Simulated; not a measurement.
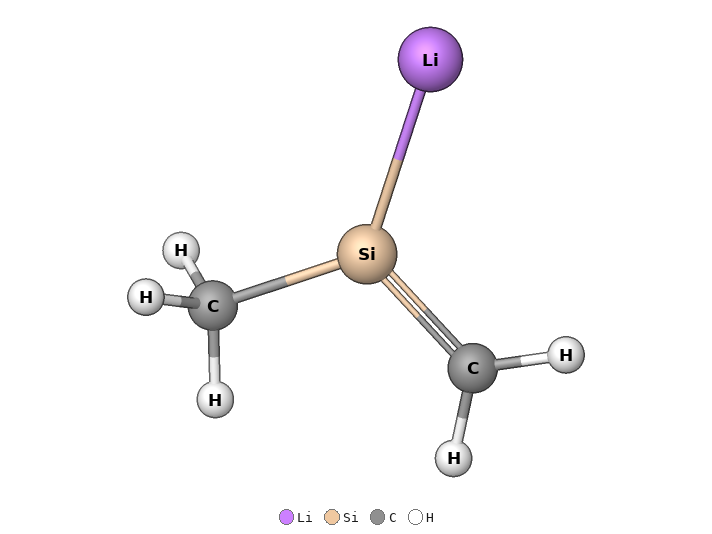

Simulated data, not a measurement (program: the program).

The picture shows a molecular structure as a ball-and-stick model.

Identify the structure.

It has 9 atoms: 2 carbon, 5 hydrogen, 1 lithium and 1 silicon (C2H5LiSi). As SMILES it reads `[Li][Si](=C)C`. This geometry has Cs symmetry. Coordination: 1 Si trigonal planar; 1 C trigonal planar; 1 C tetrahedral.

Timing: the PBE0-D4/def2-TZVP relaxation behind this (9 atoms in its input) needed 35 s (wall time) on 2 threads of Arm Neoverse V1. The host was shared, and the program was a development build.
